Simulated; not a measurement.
# Au-Pt-Au stack of (100) layers: electron–phonon coupling and resistivity, part 3 of 4

Wanted: the electron–phonon coupling λ, α²F(ω) and the phonon-limited resistivity of Au-Pt-Au stack of (100) layers, on meshes from cheap to dear.

DFT PBE, scalar-relativistic, plane waves, PAW; PAW set soft_1.

So far. Step 5 (Lattice stability: q 2×2×1, k 6×6×1): Among the solved wavevectors the lowest mode, translations apart, is 21.8 cm⁻¹, so these are real on this k mesh. Step 6 (Electron–phonon run: q 2×2×1, k 6×6×1, scattering …): The run stops because a mode is imaginary on the scattering mesh, where no scattering rate is defined; denser k meshes, other smearings and, between solved wavevectors, finer q meshes show whether the instability is real.

## (7) Electron–phonon run: q 3×3×1, k 9×9×1, scattering 12×12×1

The next rung changes the q mesh, which sets the reach of the force constants and couplings; the k mesh of the density and its response.

Input file input.yaml:

```yaml
crystal:
  lattice:
    - [2.7585911818, 0.0, 0.0]
    - [0.0, 2.7585911818, 0.0]
    - [0.0, 0.0, 31.6399998672]
  atoms:
    - { symbol: Au, position: [0.0, 0.0, 0.1678344847] }
    - { symbol: Pt, position: [0.5, 0.5, 0.2357774978] }
    - { symbol: Au, position: [0.0, 0.0, 0.3037205109] }
  periodic: [true, true, false]
kpoints:
  mp_grid: { grid: [9, 9, 1] }
hamiltonian:
  xc: pbe
  pseudopotentials: { kind: paw, paw: { folder: soft_1 } }
scf:
  occupations: { method: methfessel_paxton, width: 0.2 }
output:
  eigenvalues: true
phonons:
  method: dfpt
  qmesh: [3, 3, 1]
  temperatures: { t_max: 1000, t_step: 50 }
  qpath:
    path: [[0.0, 0.0, 0.0], [0.0, 0.5, 0.0], [0.5, 0.5, 0.0], [0.0, 0.0, 0.0]]
    npoints: 10
  electrical_resistivity:
    mesh: [12, 12, 1]
    temperatures: [20.0, 50.0, 77.0, 100.0, 150.0, 200.0, 300.0, 400.0, 600.0, 800.0]
  superconductivity: { mesh: [12, 12, 1] }
```

Run with:

```console
$ dft run input.yaml --threads 4 --pin off --max-ram 12288MiB --backend cpu --events-out ev --progress --plain --runs-dir out
```

Numbers of over 12 decimals in the logs are rounded to 6 here.

What it wrote:

```text
[...]
Crystal: 3 atoms, lattice volume = 240.775 Å³
Basis set: ecut = 420 eV, 4789 PW (Γ), exchange–correlation on 40×40×432 points (8 copies of the dense FFT grid, shifted against one another)
Bands: 34, of which v1, the nominal top of the filled ones, is band 28 counted from 1 (27 counted from 0)
Symmetry: 16 space group operations
k-points: 15 of 81 (irreducible under 8 space group operations)
[...]
SCF iter   1: F=—  HF=-38826.922112 eV  |F-HF|=—  |Δ(HF+E_count)|=         —  Δρ=3.31e-2  dr2=3.37e0  ethr=3.10e-3  ⟨swp⟩=13.9  Hψ=3572  notcnv=0
[...]
SCF iter  12: F=-38826.129980 eV  HF=-38826.129980 eV  |F-HF|=1.38e-10  |Δ(HF+E_count)|=  7.57e-10  S|Δr|=    0.00e0  Δρ=2.41e-8  dr2=1.53e-12  ethr=1.00e-12  ⟨swp⟩=28.5  Hψ=4491  notcnv=0
SCF 1 converged in 12 iterations: F = -38826.129980 eV  dr2 = 1.53e-12
[...]
k-points: 15 of 81
SCF iter   1: F=—  HF=-38826.922112 eV  |F-HF|=—  |Δ(HF+E_count)|=         —  Δρ=3.31e-2  dr2=3.37e0  ethr=3.10e-3  ⟨swp⟩=13.9  Hψ=3572  notcnv=0
[...]
SCF iter  12: F=-38826.129980 eV  HF=-38826.129980 eV  |F-HF|=2.76e-10  |Δ(HF+E_count)|=  7.57e-10  S|Δr|=    0.00e0  Δρ=2.38e-8  dr2=1.51e-12  ethr=1.00e-12  ⟨swp⟩=3.8  Hψ=1388  notcnv=0
SCF 2 converged in 12 iterations: F = -38826.129980 eV  dr2 = 1.51e-12
[...]
SCF converged after 12 iterations
[...]
Free energy (F): -38826.129980 eV
[...]
Internal energy: -38826.131623 eV  (E = F + TS)
E sigma→0 (E₀):  -38826.130391 eV
Entropy (-TS):   0.001642 eV (0.547 meV/atom)
Fermi energy:    -5.493822 eV
[...]
--- Band table (eV; the first three rows and the last of 15) ---
  k-point 0: bands = [... 24 lower, -7.0100, -6.9577, -6.1642, -5.7298, -5.7298, -5.2886, -4.1091, -0.2868 (-0.3028°), ... 2 higher]
  k-point 1: bands = [... 24 lower, -7.1837, -7.1697, -6.2506, -5.6942, -5.6322, -5.4748, -3.1897, -0.0669 (-0.0810°), ... 2 higher]
  k-point 2: bands = [... 24 lower, -7.5678, -7.4861, -6.5656, -5.8682, -5.6746, -4.6745, -1.6489, 0.5605 (0.5523°), ... 2 higher]
  k-point 14: bands = [... 24 lower, -6.0452, -6.0005, -4.4569, -2.6613, -0.9808, -0.4972, 1.5622, 1.6376, ... 2 higher]
  ° read free of the cell's end (the report's vacuum.weakly_bound_levels)
[...]
ASR residual: 3.903e-5 → 0.000e0 eV/Å²; symmetrization residual: 3.041e-7 eV/Å²
[...]
ASR residual per site (eV/Å²): 2.50e-5 3.90e-5 2.57e-5
  Γ frequencies (cm⁻¹): 0.00 0.00 0.00 37.64 37.64 70.51 70.51 82.76 136.81
--- Phonons (arbitrary-q DFPT): 3 irreducible q on the 3×3×1 mesh ---
[...]
interpolated dispersion: 31 rows × 9 modes
[...]
zero-point energy: 0.051024 eV/cell   skipped modes (ω ≤ 0): 3   left out of the sums: 5.79e-4 of the cell's modes: C_V's classical limit lies that fraction below 3 k_B per atom; for a crystal, a wire or a layer, F and S can be off by more, and a phonons.interpolated_qmesh denser along its periods is the remedy for the sampling
--- Electrical resistivity: potentials and phonons of a 3×3×1 supercell ---
  scattering by harmonic phonons alone, with no dipole-dipole term; scattering by other electrons, impurities, surfaces and spin disorder is left out, and so is spin–orbit coupling
  the resistivity is that of a variational response, whose dependence on the energy is improved iteratively
  tensors lie in the sheet's plane, the Hall coefficient along its normal; that, the resistivity and the plasma energy are of the whole cell, vacuum included; the cell is 31.640 Å high
  at the Fermi level of each mesh (of a tensor half of its trace):
           mesh   spin    states/(eV spin)  plasma energy (eV)         λ      λ_tr    ħω_log (meV)
        12×12×1                     0.9185              3.6117    0.2974    0.3274           8.017
          6×6×1                     0.6992              2.9128    0.3008    0.3433           8.371
          3×3×1                     2.0145              3.1936    0.4727    1.1019           7.403
  resistivity on the deck's mesh, µΩ·cm:
     T (K)       trace/2  mesh converged            xx            yy            zz    lowest order   relaxation time
     20.00     2.9551e-1              no     2.9551e-1     2.9551e-1      0.0000e0       3.9438e-1         3.7198e-1
     50.00      2.6405e0              no      2.6405e0      2.6405e0      0.0000e0        3.0994e0          2.9383e0
     77.00      5.2266e0              no      5.2266e0      5.2266e0      0.0000e0        5.9440e0          5.6740e0
    100.00      7.3147e0              no      7.3147e0      7.3148e0      0.0000e0        8.2544e0          7.8781e0
    150.00      1.1514e1              no      1.1514e1      1.1514e1      0.0000e0        1.2952e1          1.2320e1
    200.00      1.5469e1              no      1.5469e1      1.5469e1      0.0000e0        1.7392e1          1.6516e1
    300.00      2.3083e1              no      2.3083e1      2.3083e1      0.0000e0        2.5911e1          2.4607e1
    400.00      3.0469e1              no      3.0469e1      3.0469e1      0.0000e0        3.4155e1          3.2469e1
    600.00      4.4723e1              no      4.4723e1      4.4723e1      0.0000e0        5.0562e1          4.7720e1
    800.00      5.8475e1              no      5.8475e1      5.8475e1      0.0000e0        6.7492e1          6.2577e1
  sheet resistance at 20 K: 0.9340 Ω
  mean free path at 20 K (of a tensor half of its trace): 1304 nm by what each carries, 1022 by the Fermi surface alone
  Hall coefficient in a weak field at 20 K (along the normal): -5.918e-10 m³/C (as a tensor it moves by 43.0 % between the two finest meshes); by each state's relaxation time: (none: it, or that of a finer mesh, parts from a neighbouring mesh's by over half of the finer one's); by a constant relaxation time: -6.915e-10 m³/C
  sheet resistance at 50 K: 8.346 Ω
[...]
sheet resistance at 77 K: 16.52 Ω
[...]
sheet resistance at 100 K: 23.12 Ω
[...]
sheet resistance at 150 K: 36.39 Ω
[...]
sheet resistance at 200 K: 48.89 Ω
[...]
sheet resistance at 300 K: 72.96 Ω
[...]
sheet resistance at 400 K: 96.30 Ω
[...]
sheet resistance at 600 K: 141.4 Ω
[...]
sheet resistance at 800 K: 184.8 Ω
[...]
the resistivity times a path that all electrons share, by the Fermi surface of the deck's mesh alone (half of the trace): 3.019e-15 Ω·m²
  not converged in the mesh (λ; λ_tr; the resistivity at 20 K by 58.92 %; the resistivity at 50 K by 51.96 %; the resistivity at 77 K by 52.66 %; the resistivity at 100 K by 54.23 %; the resistivity at 150 K by 57.09 %; the resistivity at 200 K by 58.98 %; the resistivity at 300 K by 62.07 %; the resistivity at 400 K by 65.16 %; the resistivity at 600 K by 70.74 %; the resistivity at 800 K by 74.96 %): between neighb [...]
  vibrations of 9 cells: unjudged by the run; compare a larger repeat
  the changes of the potential over all sites missed a rigid shift's by 1.24 % (the site terms' by 0.02 %)
--- Superconductivity: potentials and phonons of a 3×3×1 supercell ---
           mesh         λ    ħω_log (meV)  μ* declared at (meV)
        12×12×1    0.2974           8.017               10.397
          6×6×1    0.3008           8.371               10.784
          3×3×1    0.4727           7.403                9.820
  λ by the species' shares of the modes' patterns: Au 0.1721, Pt 0.1253
  with the Fermi level up to 19.5 meV (the hardest mode) off, states and modes as they are: density of states 0.6960 to 0.9720 /eV of one spin and cell, λ 0.2305 to 0.3165
  transition temperature on the deck's mesh (K), isotropic and anisotropic, restricted to the Fermi surface (FSR) and over the full bandwidth (FBW), and the last with the density of states resolved in a narrower window:
        μ*   McMillan   Allen–Dynes      iso. FSR      iso. FBW    aniso. FSR    aniso. FBW  narrow window
      0.08      0.099         0.101    none_found    none_found         0.216         0.224          0.222
      0.10      0.041         0.042    none_found    none_found         0.126         0.131          0.130
      0.12      0.013         0.013    none_found    none_found    none_found    none_found     none_found
      0.13      0.006         0.006    none_found    none_found    none_found    none_found     none_found
      0.14      0.003         0.003    none_found    none_found    none_found    none_found     none_found
      0.16      0.000         0.000    none_found    none_found    none_found    none_found     none_found
      0.20      0.000         0.000    none_found    none_found    none_found    none_found     none_found
  none_found: no transition down to 0.1 K
  isotope coefficients −∂ln Tc/∂ln M under μ* = 0.13, the force constants as they are, of the isotropic transitions restricted to the Fermi surface and over the full bandwidth: Au - and -, Pt - and -
  gaps at the Fermi level over the full bandwidth under μ* = 0.1, 0.033 K: 0.002 to 0.038 meV
  not converged in the mesh (the transition temperature): between neighbouring meshes, the two finest first, λ moves by 1.16 % and 57.11 % and the anisotropic transition temperature over the full bandwidth at μ* = 0.13 by (not known) and 1007.04 %; converged means that the two finest part by at most 2.00 % and 5.00 %
  vibrations of 9 cells: unjudged by the run; compare a larger repeat
[...]
```

The job ended after 5.4 min (4 threads of Arm Neoverse V1, shared host; peak memory 3 GiB).

This step gave:

| Item | Value |
| --- | --- |
| zero point energy | 0.05102 eV/cell |
| share of imaginary modes in the plain interpolation between solved wavevectors | 0 |
| highest frequency, solved or plainly interpolated | 157.1 cm⁻¹ |
| cell height | 31.64 Å |
| sheet resistance 300K | 72.96 Ω/square, mean in the plane |
| resistivity at 300 K | 23.08 μΩ cm, mean of the axes, of the whole cell with its vacuum |
| coupling constant λ | 0.2974 |
| density of states at the Fermi level | 0.9185 states/eV a spin and cell |
| log mean phonon energy ħω_log | 8.017 meV |
| transport coupling constant λ_tr | 0.3274, 0.3274, 0 (xx, yy, zz) |
| Drude plasma energy | 3.612, 3.612, 0 eV (xx, yy, zz), of the whole cell with its vacuum |
| second-moment phonon energy ħω₂ | 10.40 meV |

The Eliashberg function α²F has structure finer than the step of the table below, so its rows give means over 1 meV, whole bins alone (the curve runs from 0.076 to 19.4 meV). Peaks (meV: height): α²F 6.3: 0.266, 9.4: 0.142, 11.3: 0.173, 14.8: 0.224, 18.8: 0.288; α²F tr 6.5: 0.224, 11.3: 0.256, 14.4: 0.217, 16.4: 0.0903, 18.8: 0.313.

Table of Eliashberg function α²F by phonon energy; means over each step:

| phonon energy (meV) | α²F | α²F tr |
| --- | --- | --- |
| 1 | 0.00240 | 0.00112 |
| 2 | 0.00659 | 0.00327 |
| 3 | 0.0179 | 0.0111 |
| 4 | 0.0443 | 0.0252 |
| 5 | 0.0500 | 0.0365 |
| 6 | 0.127 | 0.108 |
| 7 | 0.113 | 0.131 |
| 8 | 0.0361 | 0.0482 |
| 9 | 0.0686 | 0.0686 |
| 10 | 0.104 | 0.137 |
| 11 | 0.122 | 0.175 |
| 12 | 0.0973 | 0.163 |
| 13 | 0.0860 | 0.141 |
| 14 | 0.121 | 0.169 |
| 15 | 0.0873 | 0.0987 |
| 16 | 0.0300 | 0.0504 |
| 17 | 0.0420 | 0.0597 |
| 18 | 0.0839 | 0.109 |

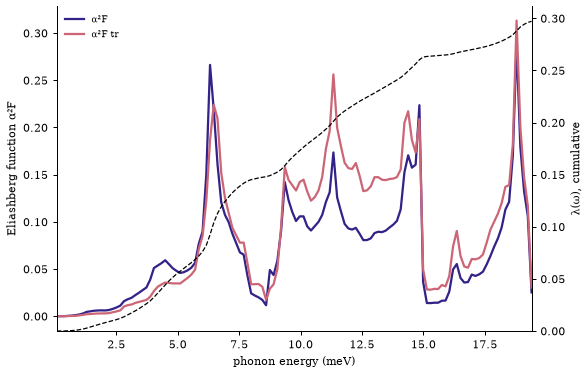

Eliashberg function α²F, plotted against phonon energy. The dashed line is the running λ.

The self-energy step met imaginary modes, so this run fell back to plain Fourier phonons and is not comparable with runs that kept it. Some states were left unconverged by the eigensolver. By its own test the run is not converged in the mesh. λ = 0.297 and 73.0 Ω per square at 300 K. The run's own test puts 62 % between its two finest meshes on the component of the resistivity at 300 K that moves most, so it is not converged.

## (8) Resistivity: scattering mesh 20×20×1

The next rung changes the scattering mesh, which samples the Fermi surface.

Changes to input.yaml since step 7:

```diff
@@ -27,4 +27,4 @@
   electrical_resistivity:
-    mesh: [12, 12, 1]
+    mesh: [20, 20, 1]
     temperatures: [20.0, 50.0, 77.0, 100.0, 150.0, 200.0, 300.0, 400.0, 600.0, 800.0]
-  superconductivity: { mesh: [12, 12, 1] }
+  superconductivity: { mesh: [20, 20, 1] }
```

What it wrote:

```text
[...]
Crystal: 3 atoms, lattice volume = 240.775 Å³
Basis set: ecut = 420 eV, 4789 PW (Γ), exchange–correlation on 40×40×432 points (8 copies of the dense FFT grid, shifted against one another)
Bands: 34, of which v1, the nominal top of the filled ones, is band 28 counted from 1 (27 counted from 0)
Symmetry: 16 space group operations
k-points: 15 of 81 (irreducible under 8 space group operations)
[...]
none_found: no transition down to 0.1 K
[...]
not converged in the mesh (λ, the transition temperature): between neighbouring meshes, the two finest first, λ moves by 26.06 % and 16.12 % and the anisotropic transition temperature over the full bandwidth at μ* = 0.13 by (not known) and nothing (neither mesh has one); converged means that the two finest part by at most 2.00 % and 5.00 %
  vibrations of 9 cells: unjudged by the run; compare a larger repeat
[...]
[key lines of the parts left out:]
SCF converged after 12 iterations
Free energy (F): -38826.129980 eV
Fermi energy:    -5.493822 eV
```

Wall time 5.7 min (4 threads); peak memory 3 GiB.

Numbers from this step:

```yaml
sheet_resistance_300k: 86.39 Ω/square, mean in the plane
resistivity_at_300_k: 27.33 μΩ cm, mean of the axes, of the whole cell with its vacuum
coupling_constant_lambda: 0.3262
density_of_states_at_the_fermi_level: 0.9941 states/eV a spin and cell
log_mean_phonon_energy_omega_log: 8.291 meV
transport_coupling_constant_lambda_tr: 0.3964, 0.3964, 0 (xx, yy, zz)
drude_plasma_energy: 3.578, 3.578, 0 eV (xx, yy, zz), of the whole cell with its vacuum
second_moment_phonon_energy_omega: 10.58 meV
```

The self-energy step met imaginary modes, so this run fell back to plain Fourier phonons and is not comparable with runs that kept it. Some states were left unconverged by the eigensolver. By its own test the run is not converged in the mesh. λ = 0.326 and 86.4 Ω per square at 300 K, against 0.297 and 73.0 in the run with q 3×3×1, k 9×9×1, scattering 12×12×1 (+9.7 % and +18.4 %). The run's own test puts 20 % between its two finest meshes on the component of the resistivity at 300 K that moves most, more than that change. By the run's own test λ moves by 26 % between its two finest scattering meshes.

[end of part 3 of 4]

[Logs are printed without paths, hosts, clocks, repeated set-up lines and the standing remarks that a program may print on its own settings, such as how far it seeks lower states.]

[Hosts, paths, dates, database ids (printed as entryN), source tags and the programs' standing remarks are cut or masked in the printed files.]
